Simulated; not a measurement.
# RbLiPdC2 (built on the sites of a database entry of Rb2PdC2): a soft mode frozen in, part 2 of 4

Aim: this structure of RbLiPdC2 (built on the sites of a database entry of Rb2PdC2) is to be tested for unstable modes, and one is followed downhill.

DFT RPBE, scalar-relativistic, plane waves, PAW.

So far, highest frequency on the path or at a solved wavevector (cm⁻¹): step 2 (phonons on a q mesh) 1819. Also lowest frequency on the path (cm⁻¹): step 2 -89.8.

The structure was built from a prototype and need not be the compound's stable phase.

## (4) The mode frozen in, largest atomic shift 0.45 Å

The atoms are moved along the unstable eigenvector, the largest shift by 0.45 Å, with the cell fixed.

Input file input.yaml:

```yaml
crystal:
  lattice:
    - [-5.1190258016, 3.0861e-06, 0.0]
    - [0.0, 0.0, -5.2840897053]
    - [-2.5595209187, -13.2996176175, 0.0]
  atoms:
    - { symbol: Rb, position: [0.7726760707, 0.6409222036, 0.4444444444] }
    - { symbol: Rb, position: [0.4639070582, 0.6409222036, 0.1111111111] }
    - { symbol: Rb, position: [0.0967500193, 0.6409222036, 0.7777777778] }
    - { symbol: Li, position: [0.2315660822, 0.1525469507, 0.5555555556] }
    - { symbol: Li, position: [0.9674527193, 0.1525469507, 0.2222222222] }
    - { symbol: Li, position: [0.4676482041, 0.1525469507, 0.8888888889] }
    - { symbol: Pd, position: [0.3280595136, 0.0702866388, 0.3333333333] }
    - { symbol: Pd, position: [0.0168540476, 0.0702866388, 0.0] }
    - { symbol: Pd, position: [0.6550862476, 0.0702866388, 0.6666666667] }
    - { symbol: C, position: [0.325246553, 0.688418185, 0.3333333333] }
    - { symbol: C, position: [0.0216576321, 0.688418185, 0.0] }
    - { symbol: C, position: [0.6530955215, 0.688418185, 0.6666666667] }
    - { symbol: C, position: [0.3222279139, 0.4478260219, 0.3333333333] }
    - { symbol: C, position: [0.0256366498, 0.4478260219, 0.0] }
    - { symbol: C, position: [0.6521350334, 0.4478260219, 0.6666666667] }
kpoints:
  mp_grid: { grid: [6, 4, 6] }
hamiltonian:
  xc: rpbe
scf:
  occupations: { method: gaussian, width: 0.02 }
output:
  forces: true
  stress: true
  eigenvalues: true
```

Launch:

```bash
$ dft run input.yaml --threads 8 --pin off --max-ram 14336MiB --backend cpu --events-out ev --progress --plain --runs-dir out
```

Numbers of over 12 decimals in the logs are rounded to 6 here.

The log of the run:

```text
[...]
Crystal: 15 atoms, lattice volume = 359.747 Å³
Basis set: ecut = 420 eV, 7053 PW (Γ), exchange–correlation on 72×72×192 points (8 copies of the dense FFT grid, shifted against one another)
Bands: 72, of which v1, the nominal top of the filled ones, is band 57 counted from 1 (56 counted from 0)
Symmetry: 1 space group operations
[...]
k-point 0: bands = [... 53 lower, 2.7748, 2.8032, 3.0549, 3.0656, 6.5065, 6.5361, 8.0735, 8.2274, ... 5 higher]
  k-point 1: bands = [... 53 lower, 2.7654, 2.8061, 2.9296, 3.1872, 6.2292, 6.8784, 8.0380, 8.2102, ... 5 higher]
  k-point 2: bands = [... 53 lower, 2.7503, 2.7840, 2.8523, 3.2803, 6.0351, 7.2642, 7.9091, 8.1827, ... 5 higher]
  k-point 75: bands = [... 53 lower, 4.0273, 4.1028, 4.1348, 4.1372, 5.1101, 5.2194, 5.3135, 5.9668, ... 5 higher]
[key lines of the parts left out:]
SCF converged after 10 iterations
Free energy (F): -32892.123666 eV
Fermi energy:    4.613669 eV
P = ⅓ Tr σ = 0.2674 GPa (2.674 kbar)
```

The job ended after 15 s (8 threads of Intel Xeon Platinum 8488C (Sapphire Rapids), shared host; peak memory 2.1 GiB).

This step gave:

```yaml
pressure: 0.2674 GPa
gap_on_the_k_mesh: 0.9404 eV
energy_from_the_undistorted_cell: -1.181 meV/atom
```

The energy, extrapolated to zero smearing, is -1.18 meV/atom against the undistorted cell.

The run ends at a pressure of 0.27 GPa, with forces up to 0.20 eV/Å.

## (5) Energy along the mode, all amplitudes (two of the runs are shown above)

An imaginary frequency means negative curvature, so the energy should fall and then rise again as anharmonic terms take over.

This step gave:

```
depth at the lowest point sampled  : 1.181 meV/atom
largest atomic shift at that point : 0.45 Å
```

Table of energy from the parent by largest atomic shift:

```tsv
largest atomic shift (Å)	energy from the parent (meV/atom)
0.000	0
0.040	-0.025
0.080	-0.097
0.140	-0.286
0.220	-0.639
0.320	-1.09
0.450	-1.18
0.600	0.609
```

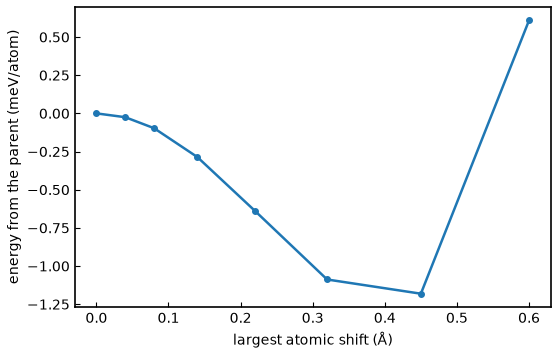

Energy from the parent against largest atomic shift.

Displacement at unit largest shift by atom:

```tsv
atom	x (Å)	y (Å)	z (Å)	size
Rb1	0.06	0.00	0.00	0.06
Rb2	-0.22	0.00	0.00	0.22
Rb3	0.16	0.00	0.00	0.16
Li4	-0.11	0.00	0.00	0.11
Li5	-0.89	0.00	0.00	0.89
Li6	1.00	0.00	0.00	1.00
Pd7	0.06	0.00	0.00	0.06
Pd8	-0.19	0.00	0.00	0.19
Pd9	0.13	0.00	0.00	0.13
C10	0.09	0.00	0.00	0.09
C11	-0.25	0.00	0.00	0.25
C12	0.15	0.00	0.00	0.15
C13	0.13	0.00	0.00	0.13
C14	-0.29	0.00	0.00	0.29
C15	0.17	0.00	0.00	0.17
```

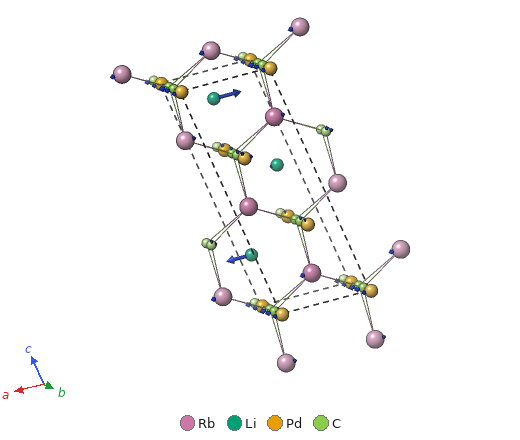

Displacement at unit largest shift as arrows, the longest 1 Å. Some periodic images of atoms are drawn too.

The lowest of the steps tried is at 0.45 Å, 1.18 meV/atom below the parent; the bottom of the well need not coincide with a step.

## (6) Relaxing from the distorted cell

Starting from the lowest point found, all atoms and the cell are let go, so that strain and other modes of the same symmetry can join in.

Edit input.yaml of step 4 so:

```diff
@@ -26,3 +26,3 @@
 scf:
-  occupations: { method: gaussian, width: 0.02 }
+  occupations: { method: fixed }
 output:
@@ -31 +31,6 @@
   eigenvalues: true
+relax:
+  adjacent_minimum: "off"
+  f_tol: 0.002
+  max_steps: 120
+  cell: { stress_tol: 0.03 }
```

The log of the run:

```text
[...]
Crystal: 15 atoms, lattice volume = 359.747 Å³
Basis set: ecut = 420 eV, 7053 PW (Γ), exchange–correlation on 72×72×192 points (8 copies of the dense FFT grid, shifted against one another)
Bands: 72, of which v1, the nominal top of the filled ones, is band 57 counted from 1 (56 counted from 0)
Symmetry: 1 space group operations
[...]
k-points: 76 of 144 (time reversal used)
[...]
SCF iter   1: F=—  HF=-32892.146048 eV  |F-HF|=—  |Δ(HF+E_count)|=         —  Δρ=5.17e-3  dr2=1.64e-1  ethr=1.77e-3  ⟨swp⟩=4.9  Hψ=18913  notcnv=0  defer=944
[...]
SCF iter  10: F=-32892.123666 eV  HF=-32892.123666 eV  |F-HF|=1.06e-7  |Δ(HF+E_count)|=   1.45e-6  Δρ=3.81e-6  dr2=7.99e-8  ethr=8.77e-11  ⟨swp⟩=14.4  Hψ=32157  notcnv=0
SCF 1 converged in 10 iterations: F = -32892.123666 eV  dr2 = 7.99e-8
[...]
relax step   1: F+E_penalty+E_count = -32892.12366610 eV  Δ(F+E_penalty+E_count) = +0.000e0 eV  max|allowed force component| = 1.806e-1 eV/Å  Δτ_max = 0.0000 Å  P = +0.267 GPa  Ω = 359.747 Å³  (10 SCF iters, dr2 threshold 1.00e-7 eV, accepted)
Crystal: 15 atoms, lattice volume = 364.983 Å³
Basis set: ecut = 420 eV, 7147 PW (Γ), exchange–correlation on 72×72×192 points (8 copies of the dense FFT grid, shifted against one another)
[...]
iter 1 solved again at ethr=7.59e-4 eV; its pass at ethr=3.10e-3 eV (dr2=8.65e-1 eV) is discarded
[...]
SCF iter  10: F=-32892.205565 eV  HF=-32892.205564 eV  |F-HF|=2.99e-7  |Δ(HF+E_count)|=   1.24e-6  Δρ=7.66e-6  dr2=3.97e-7  ethr=1.32e-9  ⟨swp⟩=13.1  Hψ=29528  notcnv=0
SCF 2 converged in 10 iterations: F = -32892.205565 eV  dr2 = 3.97e-7
relax step   2: F+E_penalty+E_count = -32892.20556451 eV  Δ(F+E_penalty+E_count) = -8.190e-2 eV  max|allowed force component| = 1.358e-1 eV/Å  Δτ_max = 0.1945 Å  P = -0.059 GPa  Ω = 364.983 Å³  energy of the carried Pulay correction = -2.787e-3 eV  (10 SCF iters, dr2 threshold 1.50e-6 eV, accepted)
Crystal: 15 atoms, lattice volume = 369.289 Å³
Basis set: ecut = 420 eV, 7227 PW (Γ), exchange–correlation on 72×72×192 points (8 copies of the dense FFT grid, shifted against one another)
[...]
SCF iter  10: F=-32892.318518 eV  HF=-32892.318517 eV  |F-HF|=4.82e-7  |Δ(HF+E_count)|=   1.13e-6  Δρ=5.28e-6  dr2=2.28e-7  ethr=1.01e-9  ⟨swp⟩=13.7  Hψ=29600  notcnv=0
SCF 3 converged in 10 iterations: F = -32892.318518 eV  dr2 = 2.28e-7
relax step   3: F+E_penalty+E_count = -32892.31851759 eV  Δ(F+E_penalty+E_count) = -1.130e-1 eV  max|allowed force component| = 2.698e-1 eV/Å  Δτ_max = 0.1902 Å  P = -0.225 GPa  Ω = 369.289 Å³  energy of the carried Pulay correction = -5.049e-3 eV  (10 SCF iters, dr2 threshold 1.15e-6 eV, accepted)
[... from here on, the SCF cycles and remarks between the steps are left out ...]
relax step   4: F+E_penalty+E_count = -32892.50337495 eV  Δ(F+E_penalty+E_count) = -1.849e-1 eV  max|allowed force component| = 3.139e-1 eV/Å  Δτ_max = 0.1921 Å  P = -0.237 GPa  Ω = 371.572 Å³  energy of the carried Pulay correction = -6.238e-3 eV  (10 SCF iters, dr2 threshold 1.50e-6 eV, accepted)
relax step   5: F+E_penalty+E_count = -32892.73146566 eV  Δ(F+E_penalty+E_count) = -2.281e-1 eV  max|allowed force component| = 2.774e-1 eV/Å  Δτ_max = 0.1949 Å  P = -0.196 GPa  Ω = 373.117 Å³  energy of the carried Pulay correction = -7.038e-3 eV  (9 SCF iters, dr2 threshold 1.50e-6 eV, accepted)
relax step   6: F+E_penalty+E_count = -32892.98030332 eV  Δ(F+E_penalty+E_count) = -2.488e-1 eV  max|allowed force component| = 2.362e-1 eV/Å  Δτ_max = 0.1948 Å  P = -0.166 GPa  Ω = 374.604 Å³  energy of the carried Pulay correction = -7.805e-3 eV  (9 SCF iters, dr2 threshold 1.50e-6 eV, accepted)
relax step   7: F+E_penalty+E_count = -32893.22711324 eV  Δ(F+E_penalty+E_count) = -2.468e-1 eV  max|allowed force component| = 2.032e-1 eV/Å  Δτ_max = 0.1950 Å  P = -0.026 GPa  Ω = 374.315 Å³  energy of the carried Pulay correction = -7.656e-3 eV  (9 SCF iters, dr2 threshold 1.50e-6 eV, accepted)
relax step   8: F+E_penalty+E_count = -32893.46889184 eV  Δ(F+E_penalty+E_count) = -2.418e-1 eV  max|allowed force component| = 2.600e-1 eV/Å  Δτ_max = 0.1950 Å  P = +0.067 GPa  Ω = 374.156 Å³  energy of the carried Pulay correction = -7.574e-3 eV  (9 SCF iters, dr2 threshold 1.50e-6 eV, accepted)
relax step   9: F+E_penalty+E_count = -32893.66800167 eV  Δ(F+E_penalty+E_count) = -1.991e-1 eV  max|allowed force component| = 3.407e-1 eV/Å  Δτ_max = 0.1937 Å  P = +0.093 GPa  Ω = 374.358 Å³  energy of the carried Pulay correction = -7.678e-3 eV  (9 SCF iters, dr2 threshold 1.50e-6 eV, accepted)
relax step  10: F+E_penalty+E_count = -32893.81718687 eV  Δ(F+E_penalty+E_count) = -1.492e-1 eV  max|allowed force component| = 3.728e-1 eV/Å  Δτ_max = 0.1950 Å  P = +0.030 GPa  Ω = 374.764 Å³  energy of the carried Pulay correction = -7.887e-3 eV  (9 SCF iters, dr2 threshold 1.50e-6 eV, accepted)
relax step  11: F+E_penalty+E_count = -32893.93720555 eV  Δ(F+E_penalty+E_count) = -1.200e-1 eV  max|allowed force component| = 2.176e-1 eV/Å  Δτ_max = 0.1950 Å  P = -0.050 GPa  Ω = 374.940 Å³  energy of the carried Pulay correction = -7.977e-3 eV  (9 SCF iters, dr2 threshold 1.50e-6 eV, accepted)
relax step  12: F+E_penalty+E_count = -32894.00757810 eV  Δ(F+E_penalty+E_count) = -7.037e-2 eV  max|allowed force component| = 7.638e-2 eV/Å  Δτ_max = 0.2000 Å  P = +0.062 GPa  Ω = 372.402 Å³  energy of the carried Pulay correction = -6.668e-3 eV  (9 SCF iters, dr2 threshold 1.50e-6 eV, accepted)
relax step  13: F+E_penalty+E_count = -32894.05425141 eV  Δ(F+E_penalty+E_count) = -4.667e-2 eV  max|allowed force component| = 3.311e-2 eV/Å  Δτ_max = 0.2000 Å  P = -0.046 GPa  Ω = 371.299 Å³  energy of the carried Pulay correction = -6.096e-3 eV  (11 SCF iters, dr2 threshold 3.65e-7 eV, accepted)
relax step  14: F+E_penalty+E_count = -32894.09825466 eV  Δ(F+E_penalty+E_count) = -4.400e-2 eV  max|allowed force component| = 1.214e-1 eV/Å  Δτ_max = 0.1911 Å  P = -0.098 GPa  Ω = 368.287 Å³  energy of the carried Pulay correction = -4.525e-3 eV  (12 SCF iters, dr2 threshold 6.85e-8 eV, accepted)
relax step  15: F+E_penalty+E_count = -32894.11745451 eV  Δ(F+E_penalty+E_count) = -1.920e-2 eV  max|allowed force component| = 4.555e-1 eV/Å  Δτ_max = 0.1946 Å  P = -0.073 GPa  Ω = 364.035 Å³  energy of the carried Pulay correction = -2.285e-3 eV  (10 SCF iters, dr2 threshold 9.21e-7 eV, accepted)
[...]
relax step  20: F+E_penalty+E_count = -32894.21431113 eV  Δ(F+E_penalty+E_count) = -4.784e-3 eV  max|allowed force component| = 1.213e-2 eV/Å  Δτ_max = 0.0627 Å  P = +0.031 GPa  Ω = 357.199 Å³  energy of the carried Pulay correction = +1.371e-3 eV  (9 SCF iters, dr2 threshold 2.24e-7 eV, accepted)
relax step  21: F+E_penalty+E_count = -32894.21577515 eV  Δ(F+E_penalty+E_count) = -1.464e-3 eV  max|allowed force component| = 8.728e-2 eV/Å  Δτ_max = 0.0430 Å  P = -0.025 GPa  Ω = 356.854 Å³  energy of the carried Pulay correction = +1.557e-3 eV  (9 SCF iters, dr2 threshold 4.73e-8 eV, accepted)
relax step  22: F+E_penalty+E_count = -32894.21630687 eV  Δ(F+E_penalty+E_count) = -5.317e-4 eV  max|allowed force component| = 4.431e-2 eV/Å  Δτ_max = 0.0263 Å  P = -0.026 GPa  Ω = 357.033 Å³  energy of the carried Pulay correction = +1.460e-3 eV  (7 SCF iters, dr2 threshold 4.76e-7 eV, accepted)
relax step  23: F+E_penalty+E_count = -32894.21615409 eV  Δ(F+E_penalty+E_count) = +1.528e-4 eV  max|allowed force component| = 7.874e-2 eV/Å  Δτ_max = 0.0340 Å  P = -0.001 GPa  Ω = 357.337 Å³  energy of the carried Pulay correction = +1.296e-3 eV  (9 SCF iters, dr2 threshold 1.23e-7 eV, accepted)
relax step  24: F+E_penalty+E_count = -32894.21738024 eV  Δ(F+E_penalty+E_count) = -1.226e-3 eV  max|allowed force component| = 8.441e-3 eV/Å  Δτ_max = 0.0196 Å  P = -0.002 GPa  Ω = 357.039 Å³  energy of the carried Pulay correction = +1.457e-3 eV  (7 SCF iters, dr2 threshold 3.88e-7 eV, accepted)
relax step  25: F+E_penalty+E_count = -32894.21742709 eV  Δ(F+E_penalty+E_count) = -4.685e-5 eV  max|allowed force component| = 9.955e-4 eV/Å  Δτ_max = 0.0106 Å  P = -0.001 GPa  Ω = 357.062 Å³  energy of the carried Pulay correction = +1.445e-3 eV  (9 SCF iters, dr2 threshold 4.45e-9 eV, accepted)
relax step  26: F+E_penalty+E_count = -32894.21744139 eV  Δ(F+E_penalty+E_count) = -1.430e-5 eV  max|allowed force component| = 1.917e-3 eV/Å  Δτ_max = 0.0076 Å  P = +0.000 GPa  Ω = 357.059 Å³  energy of the carried Pulay correction = +1.446e-3 eV  (12 SCF iters, accepted)
relax step  27: F+E_penalty+E_count = -32894.21744378 eV  Δ(F+E_penalty+E_count) = -2.397e-6 eV  max|allowed force component| = 2.000e-3 eV/Å  Δτ_max = 0.0024 Å  P = +0.000 GPa  Ω = 357.060 Å³  energy of the carried Pulay correction = +1.446e-3 eV  (10 SCF iters, accepted)
relax step  28: F+E_penalty+E_count = -32894.21744141 eV  Δ(F+E_penalty+E_count) = +2.372e-6 eV  max|allowed force component| = 6.670e-4 eV/Å  Δτ_max = 0.0013 Å  P = -0.000 GPa  Ω = 357.068 Å³  energy of the carried Pulay correction = +1.441e-3 eV  (8 SCF iters, dr2 threshold 2.50e-10 eV, accepted)
relax step  29: F+E_penalty+E_count = -32894.24320966 eV  Δ(F+E_penalty+E_count) = -2.577e-2 eV  max|allowed force component| = 4.344e-3 eV/Å  Δτ_max = 0.0000 Å  P = +0.092 GPa  Ω = 357.068 Å³  stress off target by 2.78e-1 GPa  SCF on the basis re-selected at this cell (its energy is not comparable with the rows above)  (9 SCF iters)
relax step  30: F+E_penalty+E_count = -32894.24542686 eV  Δ(F+E_penalty+E_count) = -2.217e-3 eV  max|allowed force component| = 4.628e-2 eV/Å  Δτ_max = 0.0089 Å  P = +0.023 GPa  Ω = 359.099 Å³  energy of the carried Pulay correction = -1.077e-3 eV  (7 SCF iters, dr2 threshold 1.94e-7 eV, accepted)
relax step  31: F+E_penalty+E_count = -32894.24654177 eV  Δ(F+E_penalty+E_count) = -1.115e-3 eV  max|allowed force component| = 3.249e-3 eV/Å  Δτ_max = 0.0083 Å  P = -0.004 GPa  Ω = 360.201 Å³  energy of the carried Pulay correction = -1.657e-3 eV  (7 SCF iters, dr2 threshold 1.34e-7 eV, accepted)
relax step  32: F+E_penalty+E_count = -32894.24683505 eV  Δ(F+E_penalty+E_count) = -2.933e-4 eV  max|allowed force component| = 6.046e-4 eV/Å  Δτ_max = 0.0019 Å  P = -0.002 GPa  Ω = 359.915 Å³  energy of the carried Pulay correction = -1.507e-3 eV  (9 SCF iters, dr2 threshold 3.64e-9 eV, accepted)
Basis set: ecut = 420 eV, 6993 PW (Γ), exchange–correlation on 80×72×180 points (8 copies of the dense FFT grid, shifted against one another)
[...]
SCF iter   8: F=-32894.248711 eV  HF=-32894.248711 eV  |F-HF|=2.18e-11  |Δ(HF+E_count)|=  4.22e-10  Δρ=1.03e-7  dr2=5.34e-11  ethr=1.00e-12  ⟨swp⟩=14.4  Hψ=29358  notcnv=0
SCF 33 converged in 8 iterations: F = -32894.248711 eV  dr2 = 5.34e-11
relax step  33: F+E_penalty+E_count = -32894.24871117 eV  Δ(F+E_penalty+E_count) = -1.876e-3 eV  max|allowed force component| = 9.652e-4 eV/Å  Δτ_max = 0.0000 Å  P = +0.005 GPa  Ω = 359.915 Å³  stress off target by 2.10e-2 GPa  SCF on the basis re-selected at this cell (its energy is not comparable with the rows above)  (8 SCF iters)
[...]
SCF converged after 8 iterations
Free energy (F): -32894.248711 eV
[...]
Internal energy: -32894.248711 eV  (E = F + TS)
E sigma→0 (E₀):  -32894.248711 eV
Fermi energy:    4.178996 eV
[...]
--- Forces (eV/Å), atoms counted from 1 ---
  atom   1  Rb    -0.00003363    -0.00001050    -0.00010173
  atom   2  Rb    -0.00002285     0.00000384     0.00002178
  atom   3  Rb    -0.00002665    -0.00005534     0.00003381
  atom   4  Li    -0.00001677     0.00003899     0.00014269
  atom   5  Li     0.00005923    -0.00000465     0.00020001
  atom   6  Li    -0.00000001    -0.00012916     0.00021758
  atom   7  Pd     0.00002558     0.00002540     0.00001371
  atom   8  Pd     0.00006206     0.00009775    -0.00001016
  atom   9  Pd    -0.00006640    -0.00001859     0.00001062
  atom  10  C     -0.00004688     0.00005211     0.00070665
  atom  11  C      0.00001840     0.00009447     0.00072930
  atom  12  C     -0.00017259     0.00001401     0.00083651
  atom  13  C      0.00008170    -0.00011369    -0.00094457
  atom  14  C      0.00004053    -0.00003360    -0.00089435
  atom  15  C      0.00009831     0.00003901    -0.00096545
  max |Σ_I F_I| component: 3.61e-6 eV/Å
--- Stress (GPa, compression-positive) ---
        0.003256      -0.015078       0.000030
       -0.015080       0.008188      -0.000087
        0.000030      -0.000087       0.002135
  P = ⅓ Tr σ = 0.0045 GPa (0.045 kbar)
--- Band table (eV; the first three rows and the last of 76) ---
  k-point 0: bands = [... 53 lower, 3.1137, 3.1558, 3.5795, 3.5796, 7.3164, 7.3166, 7.4535, 8.5134, ... 11 higher]
  k-point 1: bands = [... 53 lower, 3.1456, 3.1515, 3.3416, 3.8234, 6.9894, 7.4705, 7.5593, 8.5276, ... 11 higher]
  k-point 2: bands = [... 53 lower, 3.1394, 3.1639, 3.1699, 4.0169, 6.7210, 7.5177, 7.6229, 8.5587, ... 11 higher]
  k-point 75: bands = [... 53 lower, 3.9079, 4.0775, 4.0775, 4.1172, 5.5235, 5.7397, 5.7398, 6.6550, ... 11 higher]
--- Relaxed structure (31 steps of the walk, 30 accepted, 2 SCFs on fresh bases) ---
  F+E_penalty+E_count = -32894.24871117 eV   max|allowed force component| = 9.652e-4 eV/Å   (the final SCF, on the basis selected at the relaxed cell)
  cell:  # Å, volume = 359.9148 Å³
    - [-5.385595, 0.538774, 7.97468504279249e-6]
    - [8.231491249463715e-6, -0.000562213, -5.306583]
    - [-1.293039, -12.464279, -0.00141106]
  atoms:
    - { symbol: Rb, position: [0.799969, 0.753005, 0.500023] }
    - { symbol: Rb, position: [0.800030, 0.753190, 0.166687] }
    - { symbol: Rb, position: [-0.200014, 0.753242, 0.833356] }
    - { symbol: Li, position: [0.299970, 0.306043, 0.499989] }
    - { symbol: Li, position: [1.300038, 0.306171, 0.166657] }
    - { symbol: Li, position: [0.299990, 0.306211, 0.833320] }
    - { symbol: Pd, position: [0.300018, -0.019513, 0.333330] }
    - { symbol: Pd, position: [0.300037, -0.019421, 7.699850691529353e-7] }
    - { symbol: Pd, position: [0.299949, -0.019468, 0.666670] }
    - { symbol: C, position: [0.300015, 0.599977, 0.333331] }
    - { symbol: C, position: [0.300035, 0.600069, 1.658006694287018e-6] }
    - { symbol: C, position: [0.299944, 0.600023, 0.666670] }
    - { symbol: C, position: [0.300025, 0.360111, 0.333323] }
    - { symbol: C, position: [0.300043, 0.360203, -1.0790377218513302e-5] }
    - { symbol: C, position: [0.299950, 0.360157, 0.666653] }
```

Wall time 10 min (8 threads); peak memory 2.3 GiB; 82 min of CPU time.

[end of part 2 of 4]

[Logs are printed without paths, hosts, clocks, repeated set-up lines and the standing remarks that a program may print on its own settings, such as how far it seeks lower states.]

[Hosts, paths, dates, database ids (printed as entryN), source tags and the programs' standing remarks are cut or masked in the printed files.]
